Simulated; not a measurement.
## Run report: GaP, geometry relaxation (part 1 of 2)

GaP (C2/m, 8 atoms in the cell), computed with DFT PBE, scalar-relativistic, plane waves, PAW, no spin polarisation.

Figures and captions count atoms from 1; the log counts them from 0 in places.

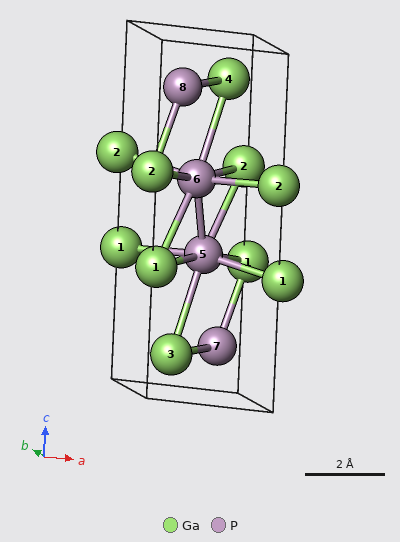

The structure as given in the input (ball-and-stick view of the cell of the calculation, seen slightly off an axis; atoms are numbered from 1 in the order of the input).

Input file
```yaml
crystal:
  lattice:
    - [2.4655, -2.35945, 0.0]
    - [2.4655, 2.35945, 0.0]
    - [-2.09531094, 0.0, 9.32037988]
  atoms:
    - { symbol: Ga, position: [0.0443, 0.0443, 0.36638] }
    - { symbol: Ga, position: [0.9557, 0.9557, 0.63362] }
    - { symbol: Ga, position: [0.2504, 0.2504, 0.11899] }
    - { symbol: Ga, position: [0.7496, 0.7496, 0.88101] }
    - { symbol: P, position: [0.5549, 0.5549, 0.3935] }
    - { symbol: P, position: [0.4451, 0.4451, 0.6065] }
    - { symbol: P, position: [0.751, 0.751, 0.1347] }
    - { symbol: P, position: [0.249, 0.249, 0.8653] }
basis:
  ecutwfc: 420
kpoints:
  mp_grid: { grid: [6, 6, 2] }
hamiltonian:
  xc: pbe
scf:
  occupations: { method: gaussian, width: 0.1 }
output:
  forces: true
  stress: true
  eigenvalues: true
relax:
  adjacent_minimum: "off"
  f_tol: 0.05
  max_steps: 60
  cell: { stress_tol: 0.307, p_target: 30.7 }
```

Machine: 4 threads of Arm Neoverse V1, 24 GiB of memory available, shared host.

Command:
```bash
dft run input.yaml --threads 4 --pin off --max-ram 10240MiB --backend cpu --events-out ev --progress --plain --runs-dir out
```

Output
```
Engine: dft, aarch64-unknown-linux-gnu
Pseudopotentials: kind: paw
Pseudopotential: Ga, paw, valence charge 13, recommended cutoff 420 eV (normal), Ga.paw
Pseudopotential: P, paw, valence charge 5, recommended cutoff 420 eV (normal), P.paw
Functional definition: PBE
  parameter kappa = 0.804
  parameter beta = 0.06672455060314922
  exchange = pbe_x(kappa = kappa, mu = beta*pi^2/3)
  correlation = pbe_c(beta = beta)
Crystal: 8 atoms, lattice volume = 108.437 Å³
Basis set: ecut = 420 eV, 2119 PW (Γ), exchange–correlation on 48×48×128 points (8 copies of the dense FFT grid, shifted against one another)
Bands: 44, of which v1, the nominal top of the filled ones, is band 36 counted from 1 (35 counted from 0)
Symmetry: 4 space group operations
Space group: C2/m (ITA 12), of the structure as read, at distance tolerance 4.8e-5 Å
k-points: 26 of 72
Non-local potential: Ga, projectors of the file, l = 0: 2, l = 1: 2, l = 2: 3, l = 3: 1
Non-local potential: P, projectors of the file, l = 0: 2, l = 1: 2, l = 2: 2
PAW form: soft (Blöchl's): semilocal exchange-correlation on the pseudo side does not see the compensation charge
PAW one-centre angular grid: Ga, 590 points (default); XC on 64 Gauss nodes
PAW one-centre angular grid: P, 110 points (default); XC on 64 Gauss nodes
Initial density: superposition of atomic densities (neutral atoms: chi_scale 0, normalization atom), corrected by the library's trained network
Initial wavefunctions: pseudopotential atomic-orbital guess
Functional: x = pbe(κ = 0.804, μ = 0.2195149727645171), c = pbe(β = 0.06672455060314922)
SCF iter   1: F=—  HF=-18152.816179 eV  |F-HF|=—  |Δ(HF+E_count)|=         —  Δρ=3.39e-3  dr2=6.05e-2  ethr=1.77e-3  ⟨swp⟩=7.8  Hψ=4860  notcnv=0  defer=1
preconditioner: auto → Kerker (q_TF=auto, 2.548 Å⁻¹)  [metal: Δε(μ)=0.026 eV  Ē_g=14.322 eV  σ=0.100 eV  W_gap=0.15  n_scr=30 (ndim 8)  ℏωp=30.3 eV  f_vac=0.000  D(μ)=2.94/eV (n_scr^D=22)]
SCF iter   2: F=—  HF=-18152.812940 eV  |F-HF|=—  |Δ(HF+E_count)|=   3.24e-3  Δρ=1.99e-3  dr2=2.26e-2  ethr=8.40e-5  ⟨swp⟩=1.0  Hψ=1352  notcnv=0  defer=1
SCF iter   3: F=—  HF=-18152.810693 eV  |F-HF|=—  |Δ(HF+E_count)|=   2.25e-3  Δρ=6.08e-4  dr2=1.39e-3  ethr=3.14e-5  ⟨swp⟩=1.9  Hψ=1165  notcnv=0  defer=1
SCF iter   4: F=—  HF=-18152.810448 eV  |F-HF|=—  |Δ(HF+E_count)|=   2.45e-4  Δρ=3.10e-4  dr2=2.01e-4  ethr=1.93e-6  ⟨swp⟩=2.0  Hψ=1899  notcnv=0  defer=1
SCF iter   5: F=—  HF=-18152.810409 eV  |F-HF|=—  |Δ(HF+E_count)|=   3.83e-5  Δρ=1.32e-4  dr2=3.89e-5  ethr=2.79e-7  ⟨swp⟩=2.0  Hψ=1737  notcnv=0  defer=1
SCF iter   6: F=—  HF=-18152.810392 eV  |F-HF|=—  |Δ(HF+E_count)|=   1.71e-5  Δρ=3.31e-5  dr2=1.61e-6  ethr=5.40e-8  ⟨swp⟩=2.9  Hψ=1982  notcnv=0  defer=1
SCF iter   7: F=—  HF=-18152.810393 eV  |F-HF|=—  |Δ(HF+E_count)|=   2.83e-7  Δρ=1.65e-5  dr2=3.50e-7  ethr=2.24e-9  ⟨swp⟩=2.1  Hψ=2027  notcnv=0  defer=1
SCF iter   8: F=-18152.810392 eV  HF=-18152.810392 eV  |F-HF|=2.17e-8  |Δ(HF+E_count)|=   2.83e-7  Δρ=6.00e-6  dr2=3.56e-8  ethr=1.39e-10  ⟨swp⟩=9.4  Hψ=5086  notcnv=0
SCF 1 converged in 8 iterations: F = -18152.810392 eV  dr2 = 3.56e-8
  greatest PAW one-centre occupation: 0.995 electrons in one spin orbital (limit 2), on the Ga atom at site 3 (counted from 0), in its partial waves of l = 2
relax step   1: F+E_penalty+E_count = -18152.81039227 eV  Δ(F+E_penalty+E_count) = +0.000e0 eV  max|allowed force component| = 7.367e-2 eV/Å  Δτ_max = 0.0000 Å  P = +30.714 GPa  Ω = 108.437 Å³  (8 SCF iters, dr2 threshold 1.00e-7 eV, accepted)
Crystal: 8 atoms, lattice volume = 108.470 Å³
Basis set: ecut = 420 eV, 2123 PW (Γ), exchange–correlation on 48×48×128 points (8 copies of the dense FFT grid, shifted against one another)
Initial density: handed on by an earlier stage of this run
Initial wavefunctions: those handed on with the density
iter 1 solved again at ethr=1.18e-6 eV; its pass at ethr=3.10e-3 eV (dr2=8.48e-4 eV) is discarded
SCF iter   1: F=—  HF=-18152.823703 eV  |F-HF|=—  |Δ(HF+E_count)|=         —  Δρ=1.32e-3  dr2=9.08e-4  ethr=1.18e-6  ⟨swp⟩=2.5  Hψ=5448  notcnv=0
preconditioner: auto → Kerker (q_TF=auto, 2.548 Å⁻¹)  [metal: Δε(μ)=0.080 eV  Ē_g=14.330 eV  σ=0.100 eV  W_gap=0.39  n_scr=30 (ndim 8)  ℏωp=30.3 eV  f_vac=0.000  D(μ)=2.96/eV (n_scr^D=22)]
SCF iter   2: F=—  HF=-18152.823649 eV  |F-HF|=—  |Δ(HF+E_count)|=   5.46e-5  Δρ=7.48e-4  dr2=3.47e-4  ethr=1.18e-6  ⟨swp⟩=1.0  Hψ=1144  notcnv=0
SCF iter   3: F=—  HF=-18152.823617 eV  |F-HF|=—  |Δ(HF+E_count)|=   3.17e-5  Δρ=8.57e-5  dr2=9.98e-6  ethr=4.81e-7  ⟨swp⟩=2.2  Hψ=2013  notcnv=0
SCF iter   4: F=—  HF=-18152.823617 eV  |F-HF|=—  |Δ(HF+E_count)|=   3.11e-7  Δρ=4.00e-5  dr2=1.12e-6  ethr=1.39e-8  ⟨swp⟩=2.0  Hψ=2071  notcnv=0
SCF iter   5: F=-18152.823615 eV  HF=-18152.823615 eV  |F-HF|=1.42e-7  |Δ(HF+E_count)|=   1.40e-6  Δρ=1.33e-5  dr2=2.88e-7  ethr=1.11e-9  ⟨swp⟩=6.0  Hψ=4883  notcnv=0
SCF 2 converged in 5 iterations: F = -18152.823615 eV  dr2 = 2.88e-7
relax step   2: F+E_penalty+E_count = -18152.82361528 eV  Δ(F+E_penalty+E_count) = -1.322e-2 eV  max|allowed force component| = 5.449e-2 eV/Å  Δτ_max = 0.0152 Å  P = +30.691 GPa  Ω = 108.470 Å³  energy of the carried Pulay correction = -1.422e-5 eV  (5 SCF iters, dr2 threshold 8.00e-7 eV, accepted)
Crystal: 8 atoms, lattice volume = 108.500 Å³
Basis set: ecut = 420 eV, 2121 PW (Γ), exchange–correlation on 48×48×128 points (8 copies of the dense FFT grid, shifted against one another)
iter 1 solved again at ethr=3.15e-5 eV; its pass at ethr=3.10e-3 eV (dr2=2.27e-2 eV) is discarded
SCF iter   1: F=—  HF=-18152.810648 eV  |F-HF|=—  |Δ(HF+E_count)|=         —  Δρ=7.68e-3  dr2=2.35e-2  ethr=3.15e-5  ⟨swp⟩=2.0  Hψ=6856  notcnv=0
preconditioner: auto → Resta (q_TF=auto, 2.548 Å⁻¹)  ε∞=5.4  [insulator: Δε(μ)=0.120 eV  Ē_g=14.349 eV  σ=0.100 eV  W_gap=0.54  n_scr=28 (ndim 8)  ℏωp=30.2 eV  f_vac=0.000  D(μ)=1.49/eV (n_scr^D=4)  ε∞_Penn≈5.4]
SCF iter   2: F=—  HF=-18152.809372 eV  |F-HF|=—  |Δ(HF+E_count)|=   1.28e-3  Δρ=4.27e-3  dr2=8.12e-3  ethr=3.15e-5  ⟨swp⟩=1.0  Hψ=1144  notcnv=0
SCF iter   3: F=—  HF=-18152.809273 eV  |F-HF|=—  |Δ(HF+E_count)|=   9.96e-5  Δρ=4.46e-4  dr2=2.72e-4  ethr=1.13e-5  ⟨swp⟩=2.8  Hψ=2097  notcnv=0
SCF iter   4: F=—  HF=-18152.809253 eV  |F-HF|=—  |Δ(HF+E_count)|=   1.96e-5  Δρ=2.24e-4  dr2=5.73e-5  ethr=3.78e-7  ⟨swp⟩=2.0  Hψ=2009  notcnv=0
SCF iter   5: F=—  HF=-18152.809243 eV  |F-HF|=—  |Δ(HF+E_count)|=   1.04e-5  Δρ=6.40e-5  dr2=7.84e-6  ethr=7.95e-8  ⟨swp⟩=2.1  Hψ=1833  notcnv=0
SCF iter   6: F=-18152.809242 eV  HF=-18152.809242 eV  |F-HF|=6.48e-7  |Δ(HF+E_count)|=   2.72e-7  Δρ=2.51e-5  dr2=5.27e-7  ethr=1.11e-9  ⟨swp⟩=5.1  Hψ=5916  notcnv=0
SCF 3 converged in 6 iterations: F = -18152.809242 eV  dr2 = 5.27e-7
relax step   3: F+E_penalty+E_count = -18152.80924174 eV  Δ(F+E_penalty+E_count) = +1.437e-2 eV  max|allowed force component| = 2.023e-1 eV/Å  Δτ_max = 0.0854 Å  P = +30.589 GPa  Ω = 108.500 Å³  energy of the carried Pulay correction = -2.764e-5 eV  (6 SCF iters, dr2 threshold 8.00e-7 eV, rejected (line search))
Crystal: 8 atoms, lattice volume = 108.497 Å³
Basis set: ecut = 420 eV, 2125 PW (Γ), exchange–correlation on 48×48×128 points (8 copies of the dense FFT grid, shifted against one another)
iter 1 solved again at ethr=1.36e-5 eV; its pass at ethr=3.10e-3 eV (dr2=9.80e-3 eV) is discarded
SCF iter   1: F=—  HF=-18152.839025 eV  |F-HF|=—  |Δ(HF+E_count)|=         —  Δρ=4.69e-3  dr2=9.97e-3  ethr=1.36e-5  ⟨swp⟩=1.4  Hψ=6466  notcnv=0
preconditioner: auto → Kerker (q_TF=auto, 2.548 Å⁻¹)  [metal: Δε(μ)=0.030 eV  Ē_g=14.337 eV  σ=0.100 eV  W_gap=0.17  n_scr=28 (ndim 8)  ℏωp=30.2 eV  f_vac=0.000  D(μ)=2.09/eV (n_scr^D=8)]
SCF iter   2: F=—  HF=-18152.838451 eV  |F-HF|=—  |Δ(HF+E_count)|=   5.73e-4  Δρ=2.67e-3  dr2=3.86e-3  ethr=1.36e-5  ⟨swp⟩=1.0  Hψ=1144  notcnv=0
SCF iter   3: F=—  HF=-18152.838186 eV  |F-HF|=—  |Δ(HF+E_count)|=   2.65e-4  Δρ=3.11e-4  dr2=8.86e-5  ethr=5.37e-6  ⟨swp⟩=2.6  Hψ=2007  notcnv=0
SCF iter   4: F=—  HF=-18152.838181 eV  |F-HF|=—  |Δ(HF+E_count)|=   5.21e-6  Δρ=1.70e-4  dr2=2.00e-5  ethr=1.23e-7  ⟨swp⟩=2.0  Hψ=2080  notcnv=0
SCF iter   5: F=—  HF=-18152.838154 eV  |F-HF|=—  |Δ(HF+E_count)|=   2.69e-5  Δρ=3.95e-5  dr2=2.36e-6  ethr=2.77e-8  ⟨swp⟩=2.0  Hψ=2080  notcnv=0
SCF iter   6: F=—  HF=-18152.838156 eV  |F-HF|=—  |Δ(HF+E_count)|=   2.72e-6  Δρ=1.20e-5  dr2=2.24e-7  ethr=3.27e-9  ⟨swp⟩=2.6  Hψ=1740  notcnv=0
SCF iter   7: F=—  HF=-18152.838156 eV  |F-HF|=—  |Δ(HF+E_count)|=   1.16e-8  Δρ=3.42e-6  dr2=2.80e-8  ethr=3.11e-10  ⟨swp⟩=2.3  Hψ=2055  notcnv=0
SCF iter   8: F=—  HF=-18152.838156 eV  |F-HF|=—  |Δ(HF+E_count)|=   6.89e-9  Δρ=2.89e-6  dr2=6.03e-9  ethr=3.89e-11  ⟨swp⟩=2.0  Hψ=2086  notcnv=0
SCF iter   9: F=-18152.838156 eV  HF=-18152.838156 eV  |F-HF|=8.29e-10  |Δ(HF+E_count)|=   8.57e-9  Δρ=7.28e-7  dr2=1.21e-9  ethr=4.19e-12  ⟨swp⟩=5.2  Hψ=4478  notcnv=0
SCF 4 converged in 9 iterations: F = -18152.838156 eV  dr2 = 1.21e-9
relax step   4: F+E_penalty+E_count = -18152.83815633 eV  Δ(F+E_penalty+E_count) = -1.454e-2 eV  max|allowed force component| = 5.169e-2 eV/Å  Δτ_max = 0.0356 Å  P = +30.722 GPa  Ω = 108.497 Å³  energy of the carried Pulay correction = -2.627e-5 eV  (9 SCF iters, accepted)
Crystal: 8 atoms, lattice volume = 108.432 Å³
Basis set: ecut = 420 eV, 2135 PW (Γ), exchange–correlation on 48×48×128 points (8 copies of the dense FFT grid, shifted against one another)
iter 1 solved again at ethr=2.72e-6 eV; its pass at ethr=3.10e-3 eV (dr2=1.96e-3 eV) is discarded
SCF iter   1: F=—  HF=-18152.827373 eV  |F-HF|=—  |Δ(HF+E_count)|=         —  Δρ=2.01e-3  dr2=1.85e-3  ethr=2.72e-6  ⟨swp⟩=2.0  Hψ=5846  notcnv=0
preconditioner: auto → Kerker (q_TF=auto, 2.548 Å⁻¹)  [metal: Δε(μ)=0.044 eV  Ē_g=14.339 eV  σ=0.100 eV  W_gap=0.24  n_scr=28 (ndim 8)  ℏωp=30.3 eV  f_vac=0.000  D(μ)=1.78/eV (n_scr^D=4)]
SCF iter   2: F=—  HF=-18152.827261 eV  |F-HF|=—  |Δ(HF+E_count)|=   1.11e-4  Δρ=1.11e-3  dr2=6.73e-4  ethr=2.57e-6  ⟨swp⟩=1.0  Hψ=1144  notcnv=0
SCF iter   3: F=—  HF=-18152.827248 eV  |F-HF|=—  |Δ(HF+E_count)|=   1.36e-5  Δρ=1.44e-4  dr2=2.20e-5  ethr=9.35e-7  ⟨swp⟩=2.9  Hψ=2112  notcnv=0
SCF iter   4: F=—  HF=-18152.827262 eV  |F-HF|=—  |Δ(HF+E_count)|=   1.46e-5  Δρ=7.57e-5  dr2=4.80e-6  ethr=3.06e-8  ⟨swp⟩=2.0  Hψ=2060  notcnv=0
SCF iter   5: F=—  HF=-18152.827258 eV  |F-HF|=—  |Δ(HF+E_count)|=   4.01e-6  Δρ=1.44e-5  dr2=7.36e-7  ethr=6.67e-9  ⟨swp⟩=2.0  Hψ=2062  notcnv=0
SCF iter   6: F=-18152.827258 eV  HF=-18152.827259 eV  |F-HF|=9.34e-8  |Δ(HF+E_count)|=   1.15e-7  Δρ=6.05e-6  dr2=1.12e-7  ethr=2.32e-10  ⟨swp⟩=6.4  Hψ=4874  notcnv=0
SCF 5 converged in 6 iterations: F = -18152.827258 eV  dr2 = 1.12e-7
  greatest PAW one-centre occupation: 0.995 electrons in one spin orbital (limit 2), on the Ga atom at site 1 (counted from 0), in its partial waves of l = 2
relax step   5: F+E_penalty+E_count = -18152.82725847 eV  Δ(F+E_penalty+E_count) = +1.090e-2 eV  max|allowed force component| = 7.880e-2 eV/Å  Δτ_max = 0.0230 Å  P = +30.628 GPa  Ω = 108.432 Å³  energy of the carried Pulay correction = +2.306e-6 eV  (6 SCF iters, dr2 threshold 1.67e-7 eV, accepted)
Crystal: 8 atoms, lattice volume = 108.375 Å³
iter 1 solved again at ethr=2.15e-7 eV; its pass at ethr=3.10e-3 eV (dr2=1.55e-4 eV) is discarded
SCF iter   1: F=—  HF=-18152.817162 eV  |F-HF|=—  |Δ(HF+E_count)|=         —  Δρ=6.13e-4  dr2=1.65e-4  ethr=2.15e-7  ⟨swp⟩=3.0  Hψ=5551  notcnv=0
preconditioner: auto → Kerker (q_TF=auto, 2.549 Å⁻¹)  [metal: Δε(μ)=0.043 eV  Ē_g=14.338 eV  σ=0.100 eV  W_gap=0.24  n_scr=28 (ndim 8)  ℏωp=30.3 eV  f_vac=0.000  D(μ)=1.86/eV (n_scr^D=4)]
SCF iter   2: F=—  HF=-18152.817171 eV  |F-HF|=—  |Δ(HF+E_count)|=   9.24e-6  Δρ=3.41e-4  dr2=6.04e-5  ethr=2.15e-7  ⟨swp⟩=1.0  Hψ=1144  notcnv=0
SCF iter   3: F=—  HF=-18152.817168 eV  |F-HF|=—  |Δ(HF+E_count)|=   3.36e-6  Δρ=3.63e-5  dr2=1.22e-6  ethr=8.39e-8  ⟨swp⟩=2.6  Hψ=2076  notcnv=0
SCF iter   4: F=-18152.817167 eV  HF=-18152.817168 eV  |F-HF|=4.61e-7  |Δ(HF+E_count)|=   1.08e-7  Δρ=1.29e-5  dr2=1.85e-7  ethr=5.39e-10  ⟨swp⟩=7.1  Hψ=5503  notcnv=0
SCF 6 converged in 4 iterations: F = -18152.817167 eV  dr2 = 1.85e-7
relax step   6: F+E_penalty+E_count = -18152.81716748 eV  Δ(F+E_penalty+E_count) = +1.009e-2 eV  max|allowed force component| = 2.390e-2 eV/Å  Δτ_max = 0.0099 Å  P = +30.760 GPa  Ω = 108.375 Å³  energy of the carried Pulay correction = +2.761e-5 eV  (4 SCF iters, dr2 threshold 3.88e-7 eV, accepted)
Initial wavefunctions: pseudopotential atomic-orbital guess (no wavefunctions were taken with the density)
iter 1 solved again at ethr=3.46e-7 eV; its pass at ethr=3.10e-3 eV (dr2=2.49e-4 eV) is discarded
SCF iter   1: F=—  HF=-18152.816911 eV  |F-HF|=—  |Δ(HF+E_count)|=         —  Δρ=2.91e-4  dr2=2.17e-6  ethr=3.46e-7  ⟨swp⟩=3.1  Hψ=7555  notcnv=0
preconditioner: auto → Kerker (q_TF=auto, 2.549 Å⁻¹)  [metal: Δε(μ)=0.042 eV  Ē_g=14.338 eV  σ=0.100 eV  W_gap=0.24  n_scr=28 (ndim 8)  ℏωp=30.3 eV  f_vac=0.000  D(μ)=1.86/eV (n_scr^D=4)]
SCF iter   2: F=—  HF=-18152.817183 eV  |F-HF|=—  |Δ(HF+E_count)|=   2.72e-4  Δρ=1.48e-4  dr2=5.35e-7  ethr=3.02e-9  ⟨swp⟩=2.0  Hψ=1770  notcnv=0
SCF iter   3: F=—  HF=-18152.817267 eV  |F-HF|=—  |Δ(HF+E_count)|=   8.35e-5  Δρ=2.48e-5  dr2=5.65e-8  ethr=7.43e-10  ⟨swp⟩=2.0  Hψ=1631  notcnv=0
SCF iter   4: F=-18152.817269 eV  HF=-18152.817269 eV  |F-HF|=4.69e-10  |Δ(HF+E_count)|=   2.19e-6  Δρ=1.14e-6  dr2=2.72e-9  ethr=4.19e-12  ⟨swp⟩=4.6  Hψ=5624  notcnv=0
SCF 7 converged in 4 iterations: F = -18152.817269 eV  dr2 = 2.72e-9
relax step   7: F+E_penalty+E_count = -18152.81726892 eV  Δ(F+E_penalty+E_count) = -1.014e-4 eV  max|allowed force component| = 2.394e-2 eV/Å  Δτ_max = 0.0000 Å  P = +30.762 GPa  Ω = 108.375 Å³  stress off target by 2.13e-1 GPa  SCF on the basis re-selected at this cell (its energy is not comparable with the rows above)  (4 SCF iters)
```

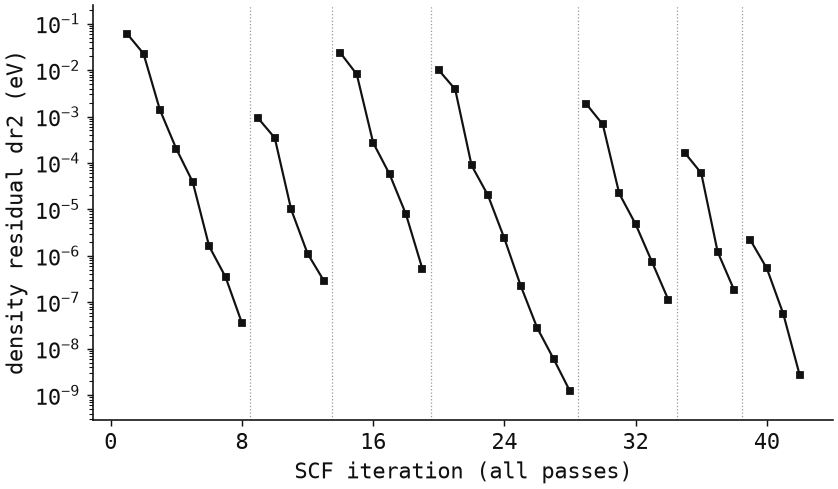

Convergence of the self-consistent field: density residual dr2 against the SCF iteration. The dotted lines part the SCF passes of the relaxation: geometry steps, rejected trials and re-solves on a re-selected basis. The 7 passes take 4 to 9 iterations each, 42 in all.

Run time: the PBE cell relaxation behind this (8 atoms in its input) took 16 s (wall time) on 4 threads of Arm Neoverse V1. The machine was shared, so the time is rough. The program was a development build.
